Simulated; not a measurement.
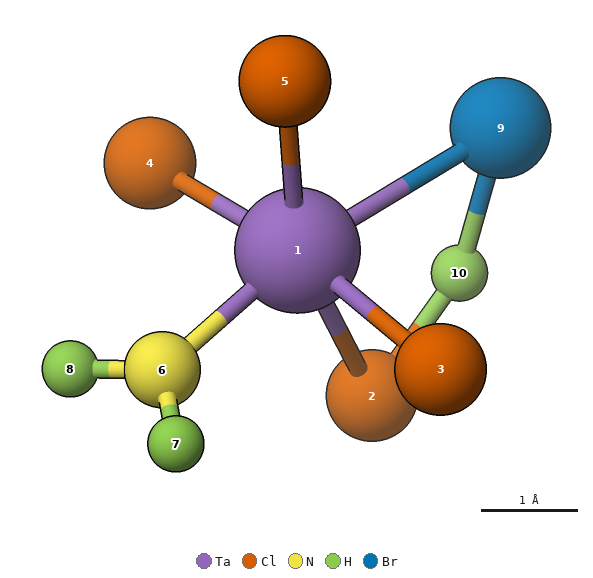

**Figure 1.** The input geometry (ball-and-stick view, seen at a tilt; atoms are numbered from 1 in the order of the input). Sticks mark near contacts. Bond lengths as drawn: Br–H 1.72 Å, Br–Ta 2.80 Å, Cl–H 1.57 Å, Cl–Ta 2.31 to 2.62 Å, H–N 1.03 Å and N–Ta 1.97 Å.

# Run report: TaNH$_{3}$BrCl$_{4}$, molecular dynamics (part 1 of 5)

The run: molecular dynamics of TaNH$_{3}$BrCl$_{4}$. Method and program: RKS PBE/def2-SVP.

It belongs to a series of runs on one base structure; here: dynamics from the highest image of the converged band. Figures and captions count atoms from 1; the log counts them from 0 in places.

The program's output
```
Engine: dft, aarch64-unknown-linux-gnu
Functional definition: PBE
  parameter kappa = 0.804
  parameter beta = 0.06672455060314922
  exchange = pbe_x(kappa = kappa, mu = beta*pi^2/3)
  correlation = pbe_c(beta = beta)
1775 factors; their error is unknown
mean field evaluation 1: about -123168.7457 eV, gradient 6.7e1 eV
mean field evaluation 2: about -123049.3335 eV, gradient 2.2e2 eV
mean field evaluation 4: about -123172.6481 eV, gradient 4.9e1 eV
mean field evaluation 8: about -123178.3612 eV, gradient 3.8e-1 eV
mean field evaluation 16: about -123178.2271 eV, gradient 7.9e-3 eV
mean field -123178.22707925 eV, -4526.7163519615 hartree, gradient 3.1e-5 eV, S^2 0.000000; 0 other end points of the search recorded, 0 dependent functions left out
the calculation of the forces begins
reference -123178.22714433 eV, -4526.7163543529 hartree; 63, 63 occupied and 102, 102 virtual orbitals, 1775 factors
md step     0: t =     0.00 fs  T =   300.0 K  F+E_penalty+E_count = -123178.22707925 eV  E_kin = 0.310224 eV  conserved = -123177.91685526 eV  (34 SCF iters)
these checks for a lower state are left out or cut short: starts, cluster_reference, orbital_swaps, neighbouring_geometries, increment
1775 factors; their error is unknown
mean field -123178.22243249 eV, -4526.7161811961 hartree, gradient 1.4e-5 eV, S^2 0.000000; 0 other end points of the search recorded, 0 dependent functions left out
the calculation of the forces begins
reference -123178.22249753 eV, -4526.7161835862 hartree; 63, 63 occupied and 102, 102 virtual orbitals, 1775 factors
md step     1: t =     0.50 fs  T =   295.6 K  F+E_penalty+E_count = -123178.22243249 eV  E_kin = 0.305722 eV  conserved = -123177.91671061 eV  (34 SCF iters)
[... from here on the SCF iterations and repeated set-up lines of each step are left out, up to the last step ...]
md step     2: t =     1.00 fs  T =   284.3 K  F+E_penalty+E_count = -123178.21039327 eV  E_kin = 0.293952 eV  conserved = -123177.91644090 eV  (34 SCF iters)
md step     3: t =     1.50 fs  T =   269.7 K  F+E_penalty+E_count = -123178.19505719 eV  E_kin = 0.278904 eV  conserved = -123177.91615317 eV  (34 SCF iters)
md step     4: t =     2.00 fs  T =   256.2 K  F+E_penalty+E_count = -123178.18090063 eV  E_kin = 0.264968 eV  conserved = -123177.91593269 eV  (34 SCF iters)
md step     5: t =     2.50 fs  T =   247.1 K  F+E_penalty+E_count = -123178.17139988 eV  E_kin = 0.255568 eV  conserved = -123177.91583147 eV  (33 SCF iters)
md step     6: t =     3.00 fs  T =   244.0 K  F+E_penalty+E_count = -123178.16816443 eV  E_kin = 0.252295 eV  conserved = -123177.91586909 eV  (34 SCF iters)
md step     7: t =     3.50 fs  T =   246.2 K  F+E_penalty+E_count = -123178.17060483 eV  E_kin = 0.254571 eV  conserved = -123177.91603415 eV  (35 SCF iters)
md step     8: t =     4.00 fs  T =   251.3 K  F+E_penalty+E_count = -123178.17612261 eV  E_kin = 0.259838 eV  conserved = -123177.91628415 eV  (35 SCF iters)
md step     9: t =     4.50 fs  T =   255.6 K  F+E_penalty+E_count = -123178.18083193 eV  E_kin = 0.264290 eV  conserved = -123177.91654186 eV  (35 SCF iters)
md step    10: t =     5.00 fs  T =   255.4 K  F+E_penalty+E_count = -123178.18081528 eV  E_kin = 0.264111 eV  conserved = -123177.91670478 eV  (35 SCF iters)
md step    11: t =     5.50 fs  T =   248.6 K  F+E_penalty+E_count = -123178.17373434 eV  E_kin = 0.257058 eV  conserved = -123177.91667679 eV  (35 SCF iters)
md step    12: t =     6.00 fs  T =   235.8 K  F+E_penalty+E_count = -123178.16026742 eV  E_kin = 0.243841 eV  conserved = -123177.91642593 eV  (35 SCF iters)
md step    13: t =     6.50 fs  T =   220.9 K  F+E_penalty+E_count = -123178.14449077 eV  E_kin = 0.228451 eV  conserved = -123177.91603983 eV  (35 SCF iters)
md step    14: t =     7.00 fs  T =   209.6 K  F+E_penalty+E_count = -123178.13244155 eV  E_kin = 0.216727 eV  conserved = -123177.91571473 eV  (35 SCF iters)
md step    15: t =     7.50 fs  T =   206.4 K  F+E_penalty+E_count = -123178.12911898 eV  E_kin = 0.213476 eV  conserved = -123177.91564344 eV  (34 SCF iters)
md step    16: t =     8.00 fs  T =   212.5 K  F+E_penalty+E_count = -123178.13561003 eV  E_kin = 0.219737 eV  conserved = -123177.91587349 eV  (34 SCF iters)
md step    17: t =     8.50 fs  T =   224.5 K  F+E_penalty+E_count = -123178.14838778 eV  E_kin = 0.232118 eV  conserved = -123177.91626952 eV  (34 SCF iters)
md step    18: t =     9.00 fs  T =   236.6 K  F+E_penalty+E_count = -123178.16131761 eV  E_kin = 0.244699 eV  conserved = -123177.91661907 eV  (35 SCF iters)
md step    19: t =     9.50 fs  T =   243.8 K  F+E_penalty+E_count = -123178.16886158 eV  E_kin = 0.252089 eV  conserved = -123177.91677232 eV  (35 SCF iters)
md step    20: t =    10.00 fs  T =   243.4 K  F+E_penalty+E_count = -123178.16842038 eV  E_kin = 0.251717 eV  conserved = -123177.91670352 eV  (35 SCF iters)
md step    21: t =    10.50 fs  T =   236.3 K  F+E_penalty+E_count = -123178.16084215 eV  E_kin = 0.244362 eV  conserved = -123177.91648057 eV  (35 SCF iters)
md step    22: t =    11.00 fs  T =   225.6 K  F+E_penalty+E_count = -123178.14945581 eV  E_kin = 0.233250 eV  conserved = -123177.91620571 eV  (35 SCF iters)
md step    23: t =    11.50 fs  T =   215.2 K  F+E_penalty+E_count = -123178.13850362 eV  E_kin = 0.222534 eV  conserved = -123177.91597003 eV  (34 SCF iters)
md step    24: t =    12.00 fs  T =   208.7 K  F+E_penalty+E_count = -123178.13167705 eV  E_kin = 0.215840 eV  conserved = -123177.91583716 eV  (34 SCF iters)
md step    25: t =    12.50 fs  T =   208.1 K  F+E_penalty+E_count = -123178.13107559 eV  E_kin = 0.215237 eV  conserved = -123177.91583834 eV  (34 SCF iters)
md step    26: t =    13.00 fs  T =   213.4 K  F+E_penalty+E_count = -123178.13667655 eV  E_kin = 0.220701 eV  conserved = -123177.91597578 eV  (34 SCF iters)
md step    27: t =    13.50 fs  T =   222.5 K  F+E_penalty+E_count = -123178.14631115 eV  E_kin = 0.230092 eV  conserved = -123177.91621901 eV  (35 SCF iters)
md step    28: t =    14.00 fs  T =   231.8 K  F+E_penalty+E_count = -123178.15618011 eV  E_kin = 0.239678 eV  conserved = -123177.91650216 eV  (35 SCF iters)
md step    29: t =    14.50 fs  T =   237.1 K  F+E_penalty+E_count = -123178.16194052 eV  E_kin = 0.245214 eV  conserved = -123177.91672635 eV  (35 SCF iters)
md step    30: t =    15.00 fs  T =   235.5 K  F+E_penalty+E_count = -123178.16028436 eV  E_kin = 0.243502 eV  conserved = -123177.91678191 eV  (35 SCF iters)
md step    31: t =    15.50 fs  T =   226.3 K  F+E_penalty+E_count = -123178.15060910 eV  E_kin = 0.234007 eV  conserved = -123177.91660211 eV  (35 SCF iters)
md step    32: t =    16.00 fs  T =   212.5 K  F+E_penalty+E_count = -123178.13594381 eV  E_kin = 0.219714 eV  conserved = -123177.91622942 eV  (35 SCF iters)
md step    33: t =    16.50 fs  T =   199.5 K  F+E_penalty+E_count = -123178.12217440 eV  E_kin = 0.206336 eV  conserved = -123177.91583865 eV  (35 SCF iters)
md step    34: t =    17.00 fs  T =   193.1 K  F+E_penalty+E_count = -123178.11534986 eV  E_kin = 0.199701 eV  conserved = -123177.91564837 eV  (35 SCF iters)
md step    35: t =    17.50 fs  T =   195.9 K  F+E_penalty+E_count = -123178.11839415 eV  E_kin = 0.202624 eV  conserved = -123177.91577005 eV  (35 SCF iters)
md step    36: t =    18.00 fs  T =   206.3 K  F+E_penalty+E_count = -123178.12945077 eV  E_kin = 0.213329 eV  conserved = -123177.91612204 eV  (35 SCF iters)
md step    37: t =    18.50 fs  T =   219.1 K  F+E_penalty+E_count = -123178.14308324 eV  E_kin = 0.226584 eV  conserved = -123177.91649972 eV  (35 SCF iters)
md step    38: t =    19.00 fs  T =   228.8 K  F+E_penalty+E_count = -123178.15333870 eV  E_kin = 0.236615 eV  conserved = -123177.91672346 eV  (35 SCF iters)
md step    39: t =    19.50 fs  T =   231.9 K  F+E_penalty+E_count = -123178.15652820 eV  E_kin = 0.239800 eV  conserved = -123177.91672832 eV  (35 SCF iters)
md step    40: t =    20.00 fs  T =   228.0 K  F+E_penalty+E_count = -123178.15233359 eV  E_kin = 0.235778 eV  conserved = -123177.91655579 eV  (35 SCF iters)
md step    41: t =    20.50 fs  T =   219.5 K  F+E_penalty+E_count = -123178.14326832 eV  E_kin = 0.226971 eV  conserved = -123177.91629722 eV  (35 SCF iters)
md step    42: t =    21.00 fs  T =   210.1 K  F+E_penalty+E_count = -123178.13328982 eV  E_kin = 0.217243 eV  conserved = -123177.91604693 eV  (34 SCF iters)
md step    43: t =    21.50 fs  T =   203.5 K  F+E_penalty+E_count = -123178.12631220 eV  E_kin = 0.210437 eV  conserved = -123177.91587567 eV  (34 SCF iters)
md step    44: t =    22.00 fs  T =   202.3 K  F+E_penalty+E_count = -123178.12503782 eV  E_kin = 0.209211 eV  conserved = -123177.91582683 eV  (34 SCF iters)
md step    45: t =    22.50 fs  T =   207.3 K  F+E_penalty+E_count = -123178.13023592 eV  E_kin = 0.214321 eV  conserved = -123177.91591490 eV  (34 SCF iters)
md step    46: t =    23.00 fs  T =   217.0 K  F+E_penalty+E_count = -123178.14050434 eV  E_kin = 0.224380 eV  conserved = -123177.91612387 eV  (34 SCF iters)
md step    47: t =    23.50 fs  T =   228.4 K  F+E_penalty+E_count = -123178.15254785 eV  E_kin = 0.236145 eV  conserved = -123177.91640266 eV  (34 SCF iters)
md step    48: t =    24.00 fs  T =   237.3 K  F+E_penalty+E_count = -123178.16202592 eV  E_kin = 0.245361 eV  conserved = -123177.91666449 eV  (35 SCF iters)
md step    49: t =    24.50 fs  T =   240.0 K  F+E_penalty+E_count = -123178.16494751 eV  E_kin = 0.248145 eV  conserved = -123177.91680245 eV  (35 SCF iters)
md step    50: t =    25.00 fs  T =   234.6 K  F+E_penalty+E_count = -123178.15933503 eV  E_kin = 0.242606 eV  conserved = -123177.91672952 eV  (35 SCF iters)
md step    51: t =    25.50 fs  T =   222.5 K  F+E_penalty+E_count = -123178.14649285 eV  E_kin = 0.230049 eV  conserved = -123177.91644357 eV  (35 SCF iters)
md step    52: t =    26.00 fs  T =   207.8 K  F+E_penalty+E_count = -123178.13095057 eV  E_kin = 0.214886 eV  conserved = -123177.91606447 eV  (35 SCF iters)
md step    53: t =    26.50 fs  T =   196.1 K  F+E_penalty+E_count = -123178.11857965 eV  E_kin = 0.202788 eV  conserved = -123177.91579116 eV  (34 SCF iters)
md step    54: t =    27.00 fs  T =   191.3 K  F+E_penalty+E_count = -123178.11359355 eV  E_kin = 0.197820 eV  conserved = -123177.91577379 eV  (34 SCF iters)
md step    55: t =    27.50 fs  T =   193.7 K  F+E_penalty+E_count = -123178.11629796 eV  E_kin = 0.200291 eV  conserved = -123177.91600668 eV  (34 SCF iters)
md step    56: t =    28.00 fs  T =   200.0 K  F+E_penalty+E_count = -123178.12315852 eV  E_kin = 0.206819 eV  conserved = -123177.91633928 eV  (34 SCF iters)
md step    57: t =    28.50 fs  T =   205.4 K  F+E_penalty+E_count = -123178.12902879 eV  E_kin = 0.212437 eV  conserved = -123177.91659191 eV  (34 SCF iters)
md step    58: t =    29.00 fs  T =   206.2 K  F+E_penalty+E_count = -123178.12988330 eV  E_kin = 0.213222 eV  conserved = -123177.91666121 eV  (34 SCF iters)
md step    59: t =    29.50 fs  T =   201.1 K  F+E_penalty+E_count = -123178.12447132 eV  E_kin = 0.207924 eV  conserved = -123177.91654698 eV  (34 SCF iters)
md step    60: t =    30.00 fs  T =   191.6 K  F+E_penalty+E_count = -123178.11441424 eV  E_kin = 0.198097 eV  conserved = -123177.91631762 eV  (34 SCF iters)
md step    61: t =    30.50 fs  T =   181.0 K  F+E_penalty+E_count = -123178.10319993 eV  E_kin = 0.187136 eV  conserved = -123177.91606366 eV  (35 SCF iters)
md step    62: t =    31.00 fs  T =   173.0 K  F+E_penalty+E_count = -123178.09477381 eV  E_kin = 0.178908 eV  conserved = -123177.91586572 eV  (35 SCF iters)
md step    63: t =    31.50 fs  T =   170.6 K  F+E_penalty+E_count = -123178.09224316 eV  E_kin = 0.176463 eV  conserved = -123177.91578018 eV  (34 SCF iters)
md step    64: t =    32.00 fs  T =   175.2 K  F+E_penalty+E_count = -123178.09695538 eV  E_kin = 0.181121 eV  conserved = -123177.91583390 eV  (34 SCF iters)
md step    65: t =    32.50 fs  T =   185.7 K  F+E_penalty+E_count = -123178.10805951 eV  E_kin = 0.192038 eV  conserved = -123177.91602104 eV  (34 SCF iters)
md step    66: t =    33.00 fs  T =   199.5 K  F+E_penalty+E_count = -123178.12261351 eV  E_kin = 0.206314 eV  conserved = -123177.91629912 eV  (34 SCF iters)
md step    67: t =    33.50 fs  T =   212.5 K  F+E_penalty+E_count = -123178.13629385 eV  E_kin = 0.219707 eV  conserved = -123177.91658719 eV  (34 SCF iters)
md step    68: t =    34.00 fs  T =   220.4 K  F+E_penalty+E_count = -123178.14470141 eV  E_kin = 0.227924 eV  conserved = -123177.91677771 eV  (34 SCF iters)
md step    69: t =    34.50 fs  T =   220.7 K  F+E_penalty+E_count = -123178.14503827 eV  E_kin = 0.228265 eV  conserved = -123177.91677363 eV  (34 SCF iters)
md step    70: t =    35.00 fs  T =   213.7 K  F+E_penalty+E_count = -123178.13755107 eV  E_kin = 0.221001 eV  conserved = -123177.91654961 eV  (34 SCF iters)
md step    71: t =    35.50 fs  T =   202.7 K  F+E_penalty+E_count = -123178.12582858 eV  E_kin = 0.209630 eV  conserved = -123177.91619863 eV  (33 SCF iters)
md step    72: t =    36.00 fs  T =   192.8 K  F+E_penalty+E_count = -123178.11531237 eV  E_kin = 0.199406 eV  conserved = -123177.91590684 eV  (34 SCF iters)
md step    73: t =    36.50 fs  T =   188.2 K  F+E_penalty+E_count = -123178.11047823 eV  E_kin = 0.194641 eV  conserved = -123177.91583682 eV  (34 SCF iters)
md step    74: t =    37.00 fs  T =   189.9 K  F+E_penalty+E_count = -123178.11240260 eV  E_kin = 0.196390 eV  conserved = -123177.91601251 eV  (34 SCF iters)
md step    75: t =    37.50 fs  T =   195.4 K  F+E_penalty+E_count = -123178.11840298 eV  E_kin = 0.202095 eV  conserved = -123177.91630788 eV  (35 SCF iters)
md step    76: t =    38.00 fs  T =   200.5 K  F+E_penalty+E_count = -123178.12389053 eV  E_kin = 0.207339 eV  conserved = -123177.91655201 eV  (34 SCF iters)
md step    77: t =    38.50 fs  T =   201.5 K  F+E_penalty+E_count = -123178.12495627 eV  E_kin = 0.208319 eV  conserved = -123177.91663704 eV  (35 SCF iters)
md step    78: t =    39.00 fs  T =   196.8 K  F+E_penalty+E_count = -123178.12009011 eV  E_kin = 0.203540 eV  conserved = -123177.91655054 eV  (35 SCF iters)
md step    79: t =    39.50 fs  T =   187.7 K  F+E_penalty+E_count = -123178.11046094 eV  E_kin = 0.194113 eV  conserved = -123177.91634791 eV  (35 SCF iters)
md step    80: t =    40.00 fs  T =   177.0 K  F+E_penalty+E_count = -123178.09911758 eV  E_kin = 0.183009 eV  conserved = -123177.91610868 eV  (35 SCF iters)
md step    81: t =    40.50 fs  T =   168.1 K  F+E_penalty+E_count = -123178.08975319 eV  E_kin = 0.173846 eV  conserved = -123177.91590748 eV  (35 SCF iters)
md step    82: t =    41.00 fs  T =   164.1 K  F+E_penalty+E_count = -123178.08550961 eV  E_kin = 0.169710 eV  conserved = -123177.91579976 eV  (34 SCF iters)
md step    83: t =    41.50 fs  T =   166.6 K  F+E_penalty+E_count = -123178.08807248 eV  E_kin = 0.172256 eV  conserved = -123177.91581619 eV  (35 SCF iters)
md step    84: t =    42.00 fs  T =   175.2 K  F+E_penalty+E_count = -123178.09717274 eV  E_kin = 0.181214 eV  conserved = -123177.91595848 eV  (35 SCF iters)
md step    85: t =    42.50 fs  T =   188.0 K  F+E_penalty+E_count = -123178.11057237 eV  E_kin = 0.194378 eV  conserved = -123177.91619440 eV  (35 SCF iters)
md step    86: t =    43.00 fs  T =   201.3 K  F+E_penalty+E_count = -123178.12460472 eV  E_kin = 0.208149 eV  conserved = -123177.91645535 eV  (34 SCF iters)
md step    87: t =    43.50 fs  T =   211.4 K  F+E_penalty+E_count = -123178.13528124 eV  E_kin = 0.218634 eV  conserved = -123177.91664682 eV  (34 SCF iters)
md step    88: t =    44.00 fs  T =   215.7 K  F+E_penalty+E_count = -123178.13977592 eV  E_kin = 0.223097 eV  conserved = -123177.91667869 eV  (35 SCF iters)
md step    89: t =    44.50 fs  T =   214.0 K  F+E_penalty+E_count = -123178.13777164 eV  E_kin = 0.221253 eV  conserved = -123177.91651913 eV  (35 SCF iters)
md step    90: t =    45.00 fs  T =   208.5 K  F+E_penalty+E_count = -123178.13186942 eV  E_kin = 0.215632 eV  conserved = -123177.91623737 eV  (35 SCF iters)
md step    91: t =    45.50 fs  T =   203.5 K  F+E_penalty+E_count = -123178.12646909 eV  E_kin = 0.210483 eV  conserved = -123177.91598601 eV  (35 SCF iters)
md step    92: t =    46.00 fs  T =   202.6 K  F+E_penalty+E_count = -123178.12543951 eV  E_kin = 0.209530 eV  conserved = -123177.91590983 eV  (35 SCF iters)
md step    93: t =    46.50 fs  T =   206.9 K  F+E_penalty+E_count = -123178.12994767 eV  E_kin = 0.213902 eV  conserved = -123177.91604540 eV  (34 SCF iters)
md step    94: t =    47.00 fs  T =   214.3 K  F+E_penalty+E_count = -123178.13790017 eV  E_kin = 0.221596 eV  conserved = -123177.91630391 eV  (33 SCF iters)
md step    95: t =    47.50 fs  T =   221.2 K  F+E_penalty+E_count = -123178.14525678 eV  E_kin = 0.228711 eV  conserved = -123177.91654543 eV  (34 SCF iters)
md step    96: t =    48.00 fs  T =   223.9 K  F+E_penalty+E_count = -123178.14816374 eV  E_kin = 0.231499 eV  conserved = -123177.91666434 eV  (34 SCF iters)
md step    97: t =    48.50 fs  T =   220.5 K  F+E_penalty+E_count = -123178.14462076 eV  E_kin = 0.227993 eV  conserved = -123177.91662743 eV  (34 SCF iters)
md step    98: t =    49.00 fs  T =   211.4 K  F+E_penalty+E_count = -123178.13506469 eV  E_kin = 0.218601 eV  conserved = -123177.91646332 eV  (34 SCF iters)
md step    99: t =    49.50 fs  T =   199.0 K  F+E_penalty+E_count = -123178.12197266 eV  E_kin = 0.205738 eV  conserved = -123177.91623513 eV  (34 SCF iters)
md step   100: t =    50.00 fs  T =   186.5 K  F+E_penalty+E_count = -123178.10888887 eV  E_kin = 0.192875 eV  conserved = -123177.91601418 eV  (34 SCF iters)
md step   101: t =    50.50 fs  T =   177.4 K  F+E_penalty+E_count = -123178.09928279 eV  E_kin = 0.183420 eV  conserved = -123177.91586318 eV  (34 SCF iters)
md step   102: t =    51.00 fs  T =   173.8 K  F+E_penalty+E_count = -123178.09553719 eV  E_kin = 0.179713 eV  conserved = -123177.91582430 eV  (35 SCF iters)
md step   103: t =    51.50 fs  T =   176.3 K  F+E_penalty+E_count = -123178.09826953 eV  E_kin = 0.182359 eV  conserved = -123177.91591084 eV  (34 SCF iters)
md step   104: t =    52.00 fs  T =   183.8 K  F+E_penalty+E_count = -123178.10612312 eV  E_kin = 0.190021 eV  conserved = -123177.91610245 eV  (35 SCF iters)
md step   105: t =    52.50 fs  T =   193.2 K  F+E_penalty+E_count = -123178.11611278 eV  E_kin = 0.199771 eV  conserved = -123177.91634228 eV  (35 SCF iters)
md step   106: t =    53.00 fs  T =   201.1 K  F+E_penalty+E_count = -123178.12454621 eV  E_kin = 0.208002 eV  conserved = -123177.91654441 eV  (35 SCF iters)
md step   107: t =    53.50 fs  T =   204.8 K  F+E_penalty+E_count = -123178.12837639 eV  E_kin = 0.211757 eV  conserved = -123177.91661932 eV  (34 SCF iters)
md step   108: t =    54.00 fs  T =   203.1 K  F+E_penalty+E_count = -123178.12656340 eV  E_kin = 0.210044 eV  conserved = -123177.91651948 eV  (35 SCF iters)
md step   109: t =    54.50 fs  T =   197.7 K  F+E_penalty+E_count = -123178.12075252 eV  E_kin = 0.204471 eV  conserved = -123177.91628180 eV  (35 SCF iters)
md step   110: t =    55.00 fs  T =   192.1 K  F+E_penalty+E_count = -123178.11465340 eV  E_kin = 0.198624 eV  conserved = -123177.91602896 eV  (35 SCF iters)
md step   111: t =    55.50 fs  T =   189.8 K  F+E_penalty+E_count = -123178.11216711 eV  E_kin = 0.196266 eV  conserved = -123177.91590143 eV  (35 SCF iters)
md step   112: t =    56.00 fs  T =   192.7 K  F+E_penalty+E_count = -123178.11527123 eV  E_kin = 0.199305 eV  conserved = -123177.91596645 eV  (34 SCF iters)
md step   113: t =    56.50 fs  T =   200.0 K  F+E_penalty+E_count = -123178.12299968 eV  E_kin = 0.206821 eV  conserved = -123177.91617909 eV  (35 SCF iters)
md step   114: t =    57.00 fs  T =   208.6 K  F+E_penalty+E_count = -123178.13208856 eV  E_kin = 0.215663 eV  conserved = -123177.91642509 eV  (35 SCF iters)
md step   115: t =    57.50 fs  T =   214.8 K  F+E_penalty+E_count = -123178.13869187 eV  E_kin = 0.222097 eV  conserved = -123177.91659519 eV  (35 SCF iters)
md step   116: t =    58.00 fs  T =   216.1 K  F+E_penalty+E_count = -123178.14008078 eV  E_kin = 0.223450 eV  conserved = -123177.91663080 eV  (35 SCF iters)
```

The PBE/def2-SVP dynamics run behind this (10 atoms in its input) took 9.4 min (wall time) on 4 threads of Arm Neoverse V2, with a peak memory of 0.28 GiB. The command was `dft run input.yaml --threads 4 --pin off --max-ram 5120MiB --backend cpu --events-out ev --progress --plain --runs-dir out`. The host was shared with other jobs. The program was a development build.
